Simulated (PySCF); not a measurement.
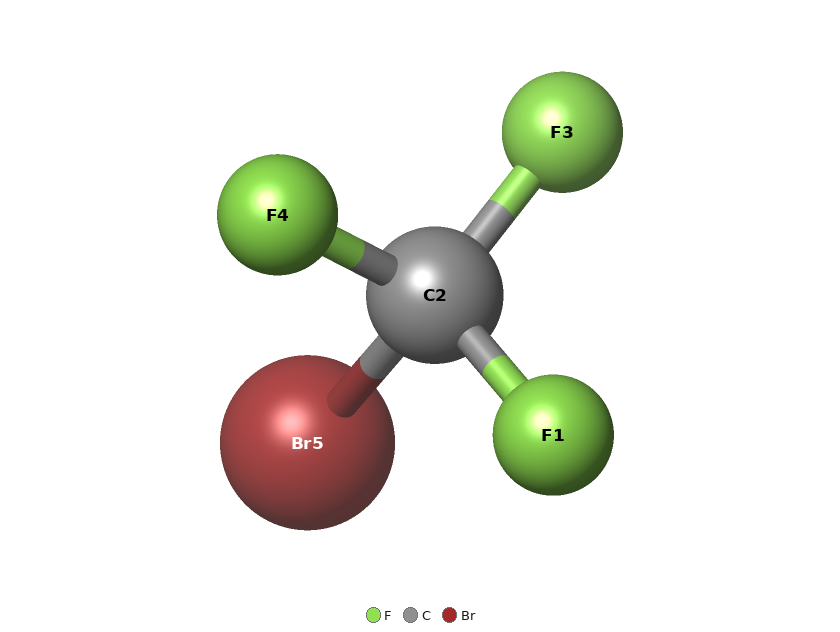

Numbered structure. The computed structure is the end point of a GFN2-xTB optimisation. No frequency run is at hand to confirm it as a minimum.

Question: Describe the coordination of atom 2.

Answer: C2 has 4 neighbours (F1 at 1.32, F3 at 1.32, F4 at 1.32, Br5 at 1.94 Å); the arrangement is tetrahedral.

The PBE0/pcSseg-1 NMR shielding run behind this (5 atoms in its input) took 5.2 s of wall time on one thread (processor not recorded).
